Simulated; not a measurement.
**C₃H₁₃AlSi: molecular dynamics (part 3 of 5)**

C₃H₁₃AlSi; RKS PBE-D4/6-31G*. It belongs to a series of runs on one base structure; here: dynamics from the highest image of the converged band.

Geometry of the input (Å):
```
Al 0.1356  0.0308  -0.1042
H  -0.0984  -0.2806  1.5921
C  2.0303  -0.2812  -0.5562
H  2.2306  -1.3559  -0.7120
H  2.3192  0.2484  -1.4803
H  2.6956  0.0673  0.2524
C  -1.5853  -0.2421  -1.0523
H  -1.6862  -1.3229  -1.2725
H  -2.4096  -0.0041  -0.3540
C  -1.7349  0.5715  -2.3531
H  -2.6906  0.3546  -2.8657
H  -1.7072  1.6584  -2.1606
H  -0.9260  0.3513  -3.0730
Si 0.0191  2.5681  0.6289
H  1.0855  3.1507  1.5137
H  0.2623  3.1145  -0.7571
H  -1.3111  3.1051  1.0786
H  -0.0607  0.8363  1.4066
```

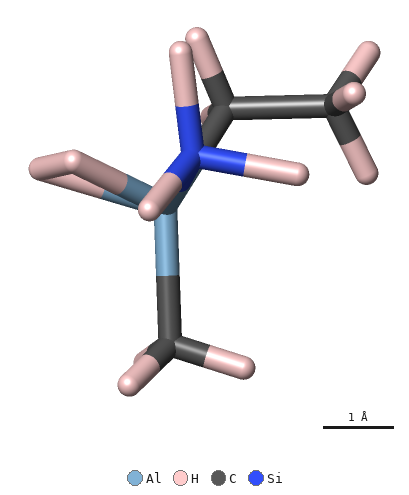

The geometry at step 33 of the log (stick view, seen at a tilt).

Output, continued:
```
Atom 11 at    -1.965108     1.395095    -2.212777 Å, force     0.053861    -0.164288    -0.123214 eV/Å
Atom 12 at    -0.805688     0.271438    -3.013029 Å, force    -0.015255     0.123281    -0.141608 eV/Å
Atom 13 at    -0.008296     2.849992     0.670955 Å, force    -0.071254    -0.637845    -0.839171 eV/Å
Atom 14 at     1.242132     3.315917     1.352624 Å, force     0.013889     0.086907     0.159574 eV/Å
Atom 15 at    -0.362973     3.912090    -0.362635 Å, force     0.082845    -0.138124     0.179533 eV/Å
Atom 16 at    -1.172525     2.846660     1.638704 Å, force     0.181066    -0.001658     0.019742 eV/Å
Atom 17 at    -0.416631    -3.900481     4.850306 Å, force     0.012030     0.062843    -0.189398 eV/Å
Dipole moment:     0.032303    -0.300551    -0.208756 e Å
```

Trajectory as extended XYZ (Å, eV, eV/Å), 44 of the 201 frames kept, from step=0 to step=200:
```
18
Properties=species:S:1:pos:R:3:forces:R:3 step=0 time_fs=0.0 energy=-17782.40540 temperature=100.0
Al    0.1356    0.0308   -0.1042   -0.0033  -0.0046   0.0006
H    -0.0984   -0.2806    1.5921    0.0045  -0.0075  -0.0011
C     2.0303   -0.2812   -0.5562    0.0011   0.0032   0.0036
H     2.2306   -1.3559   -0.7120   -0.0013   0.0000  -0.0018
H     2.3192    0.2484   -1.4803    0.0000   0.0010  -0.0001
H     2.6956    0.0673    0.2524   -0.0018   0.0002  -0.0017
C    -1.5853   -0.2421   -1.0523    0.0016   0.0054  -0.0074
H    -1.6862   -1.3229   -1.2725    0.0003  -0.0002   0.0032
H    -2.4096   -0.0041   -0.3540    0.0002   0.0012   0.0020
C    -1.7349    0.5715   -2.3531    0.0011  -0.0023   0.0042
H    -2.6906    0.3546   -2.8657    0.0002  -0.0007  -0.0017
H    -1.7072    1.6584   -2.1606    0.0005  -0.0007  -0.0008
H    -0.9260    0.3513   -3.0730   -0.0018  -0.0024  -0.0008
Si    0.0190    2.5681    0.6289    0.0062  -0.0001  -0.0027
H     1.0855    3.1507    1.5137    0.0002   0.0004  -0.0003
H     0.2623    3.1145   -0.7571    0.0003   0.0037   0.0008
H    -1.3111    3.1051    1.0786    0.0005  -0.0023   0.0006
H    -0.0607    0.8363    1.4066   -0.0089   0.0056   0.0035
18
Properties=species:S:1:pos:R:3:forces:R:3 step=5 time_fs=2.5 energy=-17782.35333 temperature=75.1
Al    0.1353    0.0393   -0.1015    0.0149   0.1135  -0.0503
H    -0.0917   -0.2474    1.6183   -0.0231  -0.0641  -0.0359
C     2.0309   -0.2815   -0.5594    0.1228  -0.0995   0.0593
H     2.1937   -1.3613   -0.7150    0.0025  -0.1128   0.0304
H     2.3214    0.2048   -1.5099   -0.0266   0.1062   0.1571
H     2.7333    0.0329    0.2412   -0.1697   0.0386  -0.2088
C    -1.5891   -0.2473   -1.0602   -0.2166  -0.0464   0.7042
H    -1.6850   -1.3326   -1.2892   -0.0317   0.1980   0.0795
H    -2.4029   -0.0115   -0.3071    0.4392  -0.1444  -0.6579
C    -1.7283    0.5735   -2.3559   -0.3763  -0.0480   0.3976
H    -2.6846    0.3444   -2.8555   -0.0643   0.0367  -0.1239
H    -1.7131    1.6608   -2.1608    0.0855  -0.0443  -0.0541
H    -0.9253    0.3282   -3.0579    0.2252   0.0526  -0.2463
Si    0.0196    2.5682    0.6311   -0.7073  -0.2666  -0.6359
H     1.0662    3.1214    1.4888    0.5267   0.3296   0.4303
H     0.2487    3.0925   -0.7787   -0.0485   0.0304   0.2102
H    -1.3308    3.0724    1.1022    0.2089   0.0037  -0.0862
H    -0.0749    0.8281    1.4201    0.0384  -0.0830   0.0307
18
Properties=species:S:1:pos:R:3:forces:R:3 step=9 time_fs=4.5 energy=-17782.32636 temperature=62.0
Al    0.1352    0.0464   -0.0994    0.0517   0.2101  -0.1192
H    -0.0872   -0.2235    1.6380   -0.0452  -0.1090  -0.0442
C     2.0318   -0.2821   -0.5618    0.0629  -0.3683  -0.0236
H     2.1644   -1.3699   -0.7161    0.0001  -0.0519   0.0624
H     2.3221    0.1741   -1.5275   -0.0406   0.1826   0.1972
H     2.7570    0.0071    0.2243   -0.1527   0.1131  -0.1674
C    -1.5927   -0.2515   -1.0642    0.1415  -0.0493   0.7379
H    -1.6853   -1.3330   -1.2995   -0.0457   0.1326   0.0818
H    -2.3812   -0.0227   -0.2946    0.1896  -0.0711  -0.6036
C    -1.7242    0.5749   -2.3568   -0.3878  -0.2262   0.3459
H    -2.6822    0.3377   -2.8522   -0.0231   0.0773  -0.1540
H    -1.7145    1.6612   -2.1631    0.1313  -0.0191  -0.0684
H    -0.9166    0.3120   -3.0550    0.0896   0.1612  -0.1610
Si    0.0190    2.5679    0.6320   -0.7967  -0.3485  -0.7595
H     1.0708    3.1106    1.4853    0.5573   0.3728   0.4528
H     0.2360    3.0762   -0.7878   -0.0604   0.0920   0.2652
H    -1.3385    3.0465    1.1178    0.2572   0.0489  -0.1083
H    -0.0847    0.8182    1.4321    0.0711  -0.1470   0.0658
18
Properties=species:S:1:pos:R:3:forces:R:3 step=14 time_fs=7.0 energy=-17782.31973 temperature=58.7
Al    0.1351    0.0556   -0.0970    0.1251   0.3484  -0.2297
H    -0.0842   -0.1996    1.6602   -0.0657  -0.1603  -0.0250
C     2.0330   -0.2847   -0.5649   -0.1978  -0.7409  -0.1474
H     2.1278   -1.3826   -0.7141    0.0323   0.0804   0.0739
H     2.3209    0.1459   -1.5396   -0.0482   0.2515   0.1076
H     2.7794   -0.0186    0.1957    0.0060   0.2095   0.0674
C    -1.5963   -0.2571   -1.0662    0.9784  -0.0271   0.1801
H    -1.6880   -1.3279   -1.3083   -0.0421  -0.1290   0.0294
H    -2.3484   -0.0392   -0.3074   -0.6182   0.1802   0.0740
C    -1.7207    0.5756   -2.3566   -0.1968  -0.4600   0.0551
H    -2.6798    0.3336   -2.8560    0.0782   0.1208  -0.1137
H    -1.7092    1.6608   -2.1694    0.1379   0.0308  -0.0430
H    -0.9025    0.3010   -3.0585   -0.2163   0.2828   0.0831
Si    0.0169    2.5668    0.6318   -0.2007  -0.2671  -0.3734
H     1.1033    3.1155    1.5026    0.0387   0.1290   0.0367
H     0.2170    3.0614   -0.7857   -0.0409   0.2210   0.1587
H    -1.3352    3.0171    1.1317    0.1365   0.1489  -0.0603
H    -0.0931    0.7977    1.4510    0.0934  -0.2191   0.1267
18
Properties=species:S:1:pos:R:3:forces:R:3 step=19 time_fs=9.5 energy=-17782.31545 temperature=56.8
Al    0.1353    0.0656   -0.0951    0.1887   0.5363  -0.3377
H    -0.0849   -0.1853    1.6812   -0.0703  -0.2174   0.0270
C     2.0333   -0.2908   -0.5687   -0.3271  -0.7743  -0.0606
H     2.0935   -1.3914   -0.7081    0.1251   0.0542   0.0243
H     2.3167    0.1323   -1.5453   -0.0743   0.2369   0.0061
H     2.8013   -0.0324    0.1702    0.0001   0.1977   0.1543
C    -1.5953   -0.2628   -1.0671    1.0622  -0.0074   0.0504
H    -1.6932   -1.3295   -1.3151   -0.0198  -0.1942   0.0193
H    -2.3490   -0.0460   -0.3184   -0.7537   0.2265   0.2321
C    -1.7183    0.5741   -2.3560   -0.1165  -0.3783  -0.0223
H    -2.6733    0.3366   -2.8665    0.0761   0.1164  -0.0531
H    -1.6959    1.6619   -2.1782    0.0851  -0.0093   0.0179
H    -0.8996    0.3059   -3.0585   -0.1836   0.2183   0.0755
Si    0.0143    2.5652    0.6308    0.4723  -0.2133   0.0421
H     1.1382    3.1281    1.5223   -0.4689  -0.1206  -0.3612
H     0.1956    3.0599   -0.7745   -0.0062   0.3599  -0.0378
H    -1.3241    2.9967    1.1422   -0.0728   0.2431   0.0322
H    -0.0960    0.7642    1.4774    0.0837  -0.2744   0.1915
18
Properties=species:S:1:pos:R:3:forces:R:3 step=23 time_fs=11.5 energy=-17782.35410 temperature=75.4
Al    0.1357    0.0745   -0.0941    0.2127   0.7296  -0.4141
H    -0.0886   -0.1831    1.6990   -0.0613  -0.2811   0.0891
C     2.0324   -0.2984   -0.5720   -0.2362  -0.5432   0.1122
H     2.0712   -1.3962   -0.7021    0.2191  -0.0695  -0.0462
H     2.3101    0.1314   -1.5491   -0.1196   0.1469   0.0163
H     2.8185   -0.0350    0.1559   -0.1797   0.1071   0.0544
C    -1.5908   -0.2674   -1.0675    0.3134  -0.0088   0.5094
H    -1.6982   -1.3384   -1.3196    0.0101  -0.0118   0.0687
H    -2.3801   -0.0422   -0.3190   -0.0879   0.0282  -0.2913
C    -1.7168    0.5715   -2.3555   -0.1300  -0.1278   0.0936
H    -2.6650    0.3439   -2.8774   -0.0171   0.0731  -0.0142
H    -1.6816    1.6624   -2.1846    0.0142  -0.0740   0.0845
H    -0.9048    0.3192   -3.0555    0.0772   0.0524  -0.1096
Si    0.0129    2.5636    0.6300    0.6682  -0.2274   0.0984
H     1.1481    3.1341    1.5241   -0.5862  -0.1865  -0.4471
H     0.1781    3.0736   -0.7665    0.0097   0.4212  -0.1165
H    -1.3175    2.9904    1.1517   -0.1592   0.2632   0.0804
H    -0.0948    0.7258    1.5066    0.0526  -0.2915   0.2320
18
Properties=species:S:1:pos:R:3:forces:R:3 step=28 time_fs=14.0 energy=-17782.43379 temperature=114.0
Al    0.1367    0.0870   -0.0937    0.2168   0.9887  -0.5018
H    -0.0963   -0.1962    1.7264   -0.0415  -0.4161   0.1845
C     2.0303   -0.3104   -0.5755   -0.1694  -0.3084   0.2101
H     2.0554   -1.4060   -0.6974    0.3103  -0.1318  -0.1245
H     2.2953    0.1377   -1.5525   -0.1683  -0.0020   0.0801
H     2.8298   -0.0329    0.1407   -0.3211   0.0085  -0.0166
C    -1.5840   -0.2732   -1.0657   -0.4596  -0.0670   0.7227
H    -1.7038   -1.3494   -1.3214    0.0581   0.1870   0.1124
H    -2.4216   -0.0367   -0.3360    0.5293  -0.1506  -0.6047
C    -1.7155    0.5678   -2.3545    0.0370   0.0735   0.1031
H    -2.6560    0.3567   -2.8916   -0.1138   0.0028   0.0488
H    -1.6632    1.6592   -2.1877   -0.0740  -0.0735   0.1691
H    -0.9067    0.3381   -3.0579    0.2362  -0.1102  -0.1991
Si    0.0124    2.5611    0.6290    0.3501  -0.2599  -0.2479
H     1.1307    3.1322    1.5038   -0.3275  -0.0784  -0.2361
H     0.1566    3.1131   -0.7618    0.0040   0.3795  -0.0095
H    -1.3170    2.9962    1.1676   -0.0677   0.1902   0.0600
H    -0.0907    0.6624    1.5556    0.0011  -0.2322   0.2493
18
Properties=species:S:1:pos:R:3:forces:R:3 step=33 time_fs=16.5 energy=-17782.55625 temperature=173.0
Al    0.1381    0.1018   -0.0944    0.1921   1.1677  -0.5494
H    -0.1065   -0.2340    1.7647   -0.0232  -0.5315   0.2399
C     2.0271   -0.3240   -0.5781   -0.3663  -0.3981   0.1386
H     2.0578   -1.4227   -0.6998    0.3303   0.0120  -0.1515
H     2.2707    0.1441   -1.5517   -0.1507  -0.0839   0.0496
H     2.8234   -0.0297    0.1256   -0.1774   0.0131   0.1179
C    -1.5792   -0.2793   -1.0606   -0.3736  -0.0727   0.2111
H    -1.7059   -1.3509   -1.3169    0.0990   0.0652   0.0603
H    -2.4358   -0.0387   -0.3852    0.2696  -0.0648  -0.1128
C    -1.7138    0.5643   -2.3532    0.4618   0.0234  -0.2055
H    -2.6530    0.3697   -2.9026   -0.0720  -0.0477   0.1483
H    -1.6490    1.6521   -2.1809   -0.1236   0.0109   0.2083
H    -0.8967    0.3512   -3.0704   -0.0206  -0.1205   0.0454
Si    0.0125    2.5580    0.6276   -0.3705  -0.2890  -0.8426
H     1.0953    3.1265    1.4706    0.2410   0.1767   0.2133
H     0.1354    3.1747   -0.7571   -0.0112   0.2193   0.2160
H    -1.3201    3.0130    1.1868    0.1317   0.0490  -0.0141
H    -0.0864    0.5855    1.6193   -0.0365  -0.1292   0.2272
18
Properties=species:S:1:pos:R:3:forces:R:3 step=37 time_fs=18.5 energy=-17782.63817 temperature=212.8
Al    0.1396    0.1155   -0.0959    0.1424   1.1826  -0.5325
H    -0.1157   -0.2864    1.8053   -0.0077  -0.4179   0.2036
C     2.0234   -0.3364   -0.5796   -0.5587  -0.5251   0.0896
H     2.0738   -1.4360   -0.7082    0.2864   0.1242  -0.1357
H     2.2446    0.1460   -1.5488   -0.0849  -0.0773  -0.0358
H     2.8103   -0.0266    0.1181   -0.0064   0.0541   0.2314
C    -1.5766   -0.2844   -1.0556    0.1341  -0.0510  -0.4042
H    -1.7035   -1.3490   -1.3106    0.1153  -0.1588  -0.0156
H    -2.4355   -0.0433   -0.4305   -0.3324   0.1137   0.5254
C    -1.7110    0.5616   -2.3527    0.6801  -0.0242  -0.3583
H    -2.6538    0.3783   -2.9054    0.0079  -0.0704   0.2114
H    -1.6428    1.6464   -2.1667   -0.1282   0.0392   0.1770
H    -0.8886    0.3566   -3.0794   -0.2092  -0.0901   0.2112
Si    0.0122    2.5552    0.6251   -0.7756  -0.2199  -1.1260
H     1.0752    3.1285    1.4515    0.5712   0.3081   0.4719
H     0.1180    3.2339   -0.7448   -0.0134   0.0626   0.3351
H    -1.3177    3.0291    1.2019    0.2307  -0.0608  -0.0557
H    -0.0844    0.5176    1.6801   -0.0517  -0.1891   0.2071
18
Properties=species:S:1:pos:R:3:forces:R:3 step=42 time_fs=21.0 energy=-17782.78137 temperature=281.9
Al    0.1417    0.1349   -0.0988    0.0560   1.0400  -0.4853
H    -0.1276   -0.3726    1.8666    0.0130  -0.1258   0.1167
C     2.0162   -0.3541   -0.5811   -0.5317  -0.4115   0.1672
H     2.1088   -1.4465   -0.7257    0.1816   0.0846  -0.0892
H     2.2078    0.1445   -1.5473    0.0163  -0.0395  -0.0711
H     2.7930   -0.0200    0.1204   -0.0115   0.0383   0.1301
C    -1.5729   -0.2911   -1.0512    0.1119   0.0074  -0.5544
H    -1.6943   -1.3552   -1.3036    0.1129  -0.2137  -0.0424
H    -2.4517   -0.0433   -0.4596   -0.3208   0.0932   0.6439
C    -1.7045    0.5582   -2.3536    0.5565   0.0523  -0.0900
H    -2.6544    0.3851   -2.8978    0.0362  -0.0886   0.1945
H    -1.6417    1.6410   -2.1400   -0.0951  -0.0237   0.0610
H    -0.8886    0.3583   -3.0804   -0.0972  -0.0844   0.1094
Si    0.0103    2.5512    0.6200   -0.5490   0.1306  -0.8744
H     1.0789    3.1463    1.4516    0.3918   0.1379   0.3314
H     0.0956    3.3108   -0.7120    0.0023  -0.0845   0.3072
H    -1.3027    3.0456    1.2179    0.1883  -0.1487  -0.0372
H    -0.0847    0.4215    1.7672   -0.0615  -0.3638   0.1825
18
Properties=species:S:1:pos:R:3:forces:R:3 step=47 time_fs=23.5 energy=-17782.90175 temperature=340.0
Al    0.1440    0.1567   -0.1028   -0.0343   0.7563  -0.4779
H    -0.1388   -0.4683    1.9352    0.0067  -0.1952   0.0792
C     2.0064   -0.3737   -0.5817   -0.3111  -0.0840   0.2361
H     2.1544   -1.4524   -0.7485    0.0508  -0.0390  -0.0213
H     2.1719    0.1405   -1.5493    0.0943  -0.0294   0.0339
H     2.7744   -0.0114    0.1296   -0.1472  -0.0363  -0.1170
C    -1.5689   -0.2977   -1.0493   -0.6039   0.0204  -0.1132
H    -1.6785   -1.3723   -1.2986    0.0866   0.0537   0.0188
H    -2.4827   -0.0391   -0.4537    0.5140  -0.1854   0.0949
C    -1.6953    0.5551   -2.3548    0.1663   0.1236   0.4699
H    -2.6532    0.3868   -2.8790   -0.0165  -0.0961   0.0742
H    -1.6462    1.6343   -2.1099   -0.0211  -0.0669  -0.0862
H    -0.8934    0.3550   -3.0757    0.2090  -0.0911  -0.1631
Si    0.0073    2.5476    0.6131    0.1581   0.5739  -0.2366
H     1.1044    3.1713    1.4702   -0.1294  -0.2341  -0.0797
H     0.0734    3.3831   -0.6616    0.0310  -0.1306   0.1006
H    -1.2772    3.0536    1.2321   -0.0103  -0.1750   0.0587
H    -0.0886    0.3056    1.8651   -0.0430  -0.1647   0.1287
18
Properties=species:S:1:pos:R:3:forces:R:3 step=51 time_fs=25.5 energy=-17782.92948 temperature=353.6
Al    0.1457    0.1753   -0.1067   -0.1089   0.4310  -0.5056
H    -0.1475   -0.5532    1.9935   -0.0111  -0.3841   0.0512
C     1.9974   -0.3899   -0.5814   -0.2144   0.0538   0.1452
H     2.1935   -1.4581   -0.7678   -0.0772  -0.0313   0.0555
H     2.1470    0.1360   -1.5498    0.1342  -0.0255   0.1166
H     2.7539   -0.0057    0.1331   -0.1226  -0.0495  -0.1812
C    -1.5676   -0.3029   -1.0483   -0.6859  -0.0208   0.0802
H    -1.6621   -1.3848   -1.2941    0.0530   0.2159   0.0498
H    -2.4892   -0.0425   -0.4426    0.7602  -0.2792  -0.1405
C    -1.6872    0.5530   -2.3543   -0.0151   0.0077   0.6767
H    -2.6527    0.3840   -2.8605   -0.0257  -0.0839  -0.0358
H    -1.6508    1.6264   -2.0890    0.0523  -0.0020  -0.1755
H    -0.8898    0.3486   -3.0775    0.2138  -0.0370  -0.1678
Si    0.0051    2.5455    0.6071    0.5954   0.8111   0.2159
H     1.1212    3.1826    1.4831   -0.4010  -0.4429  -0.2997
H     0.0569    3.4355   -0.6165    0.0510  -0.1154  -0.1133
H    -1.2567    3.0525    1.2457   -0.1841  -0.1793   0.1457
H    -0.0936    0.2054    1.9491   -0.0142   0.1315   0.0829
18
Properties=species:S:1:pos:R:3:forces:R:3 step=56 time_fs=28.0 energy=-17782.95909 temperature=367.8
Al    0.1477    0.1994   -0.1127   -0.1999  -0.0428  -0.5765
H    -0.1587   -0.6773    2.0688    0.0094  -0.0401  -0.0066
C     1.9852   -0.4099   -0.5804   -0.2294   0.0421  -0.0581
H     2.2374   -1.4663   -0.7884   -0.2491   0.0647   0.1577
H     2.1231    0.1292   -1.5444    0.1587   0.0086   0.0906
H     2.7230   -0.0008    0.1288    0.0925   0.0103  -0.0419
C    -1.5686   -0.3096   -1.0469    0.1159  -0.0077  -0.0723
H    -1.6388   -1.3899   -1.2861    0.0109   0.1046   0.0031
H    -2.4604   -0.0606   -0.4342    0.1869  -0.1180   0.0842
C    -1.6771    0.5502   -2.3507   -0.0413  -0.2693   0.5102
H    -2.6529    0.3762   -2.8394    0.0637  -0.0371  -0.1244
H    -1.6536    1.6170   -2.0724    0.1219   0.1254  -0.2259
H    -0.8759    0.3392   -3.0869   -0.0968   0.0833   0.1215
Si    0.0035    2.5444    0.6001    0.6822   0.9721   0.5127
H     1.1213    3.1732    1.4837   -0.3953  -0.4829  -0.3070
H     0.0390    3.4949   -0.5667    0.0553  -0.1106  -0.2954
H    -1.2410    3.0413    1.2705   -0.2640  -0.2132   0.1764
H    -0.1007    0.0849    2.0585   -0.0215  -0.0893   0.0516
18
Properties=species:S:1:pos:R:3:forces:R:3 step=60 time_fs=30.0 energy=-17782.95940 temperature=368.0
Al    0.1490    0.2186   -0.1184   -0.2568  -0.3967  -0.6566
H    -0.1674   -0.7798    2.1291    0.0267   0.2166  -0.0179
C     1.9745   -0.4257   -0.5798   -0.2153   0.1389  -0.1013
H     2.2625   -1.4707   -0.7986   -0.3395   0.0446   0.2007
H     2.1106    0.1240   -1.5364    0.1556   0.0401  -0.0079
H     2.7014    0.0032    0.1230    0.2185   0.0260   0.0690
C    -1.5692   -0.3149   -1.0459    0.9660   0.0660  -0.2987
H    -1.6196   -1.3894   -1.2795   -0.0122  -0.1197  -0.0686
H    -2.4278   -0.0805   -0.4244   -0.5026   0.0895   0.4194
C    -1.6692    0.5472   -2.3459   -0.1505  -0.3465   0.3733
H    -2.6507    0.3683   -2.8276    0.1431   0.0131  -0.1559
H    -1.6508    1.6143   -2.0686    0.1363   0.1301  -0.2288
H    -0.8675    0.3347   -3.0904   -0.2301   0.1130   0.2676
Si    0.0032    2.5451    0.5952    0.3481   1.0294   0.4815
H     1.1049    3.1453    1.4714   -0.1165  -0.3378  -0.0956
H     0.0270    3.5375   -0.5387    0.0399  -0.1637  -0.3063
H    -1.2392    3.0233    1.2977   -0.1781  -0.2663   0.1059
H    -0.1072   -0.0142    2.1484   -0.0326  -0.2766   0.0203
```

Timing: the PBE-D4/6-31G* dynamics run behind this (18 atoms in its input) took 5.5 min of wall time on 4 threads of Arm Neoverse V1, with a peak memory of 0.17 GiB. Launch command: `dft run input.yaml --threads 4 --pin off --max-ram 5120MiB --backend cpu --events-out ev --progress --plain --runs-dir out`. The host was shared, and the program was a development build.
